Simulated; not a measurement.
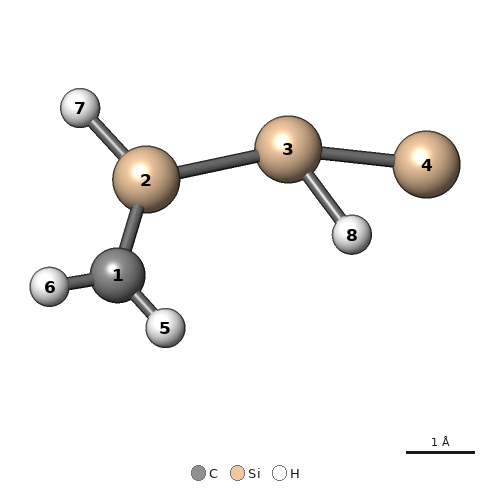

Numbered structure. The computed structure is the end point of a PBE0-D4/def2-TZVP optimisation. No frequency run is at hand to confirm it as a minimum.

What are the angles Si2–C1–H5, Si2–C1–H6, H5–C1–H6, C1–Si2–Si3, C1–Si2–H7, Si3–Si2–H7, Si2–Si3–Si4, Si2–Si3–H8, Si4–Si3–H8?

```csv
angle,degrees
Si2–C1–H5,122.5
Si2–C1–H6,121.3
H5–C1–H6,116.1
C1–Si2–Si3,123.8
C1–Si2–H7,122.1
Si3–Si2–H7,114.1
Si2–Si3–Si4,160.6
Si2–Si3–H8,107.6
Si4–Si3–H8,53.0
```

Timing: a run of the PBE0-D4/def2-TZVP calculation behind this took 58 s of wall time on 2 threads of Intel Xeon Platinum 8259CL. Shared host; development build.
